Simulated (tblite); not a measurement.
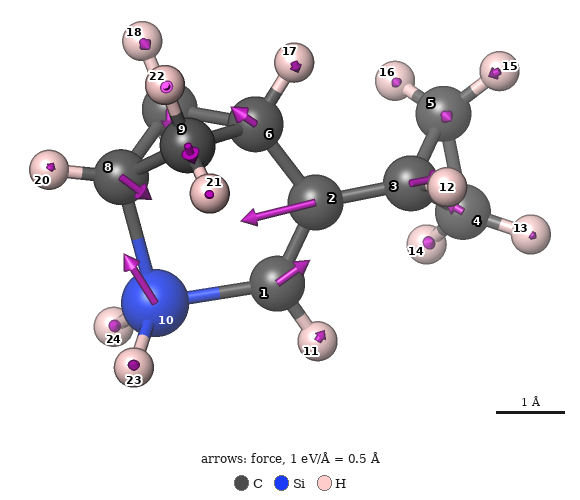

Starting geometry of C9H14Si with the computed forces as purple arrows. Style: ball-and-stick. Shown at a tilt.

These are results of GFN2-xTB geometry optimisation, gas phase (tblite 0.8.0), not measurements. 

**What follows when this structure is relaxed?**

It isn't relaxed: the largest force vector, on a C atom, is 2.34 eV/Å. The final displacements have little in common with the starting forces (cosine between the two patterns 0.12). After 189 geometry steps the energy has fallen by 39.5 kJ/mol. An H atom moves most after the best rigid fit: 1.99 Å. By element the largest moves are H 1.99 Å, C 1.00 Å, Si 0.41 Å. Among the contacts that change: C–Si 2.024 → 1.897 Å, C–C 1.574 → 1.540 Å, C–C 1.530 → 1.504 Å, C–C 1.454 → 1.479 Å. Among the angles between lasting bonds that change: Si–C–H 116.3° → 120.6°, Si–C–H 112.6° → 116.7°, C–C–C 115.6° → 111.9°. Among other motions, torsion angles change about C–C by about 85°.

Time and hardware: the GFN2-xTB geometry optimisation behind this (24 atoms in its input) took 6.9 s of wall time on one thread of Intel Xeon at 2.5 GHz, with a peak memory of 0.18 GiB. The host was shared with other jobs.
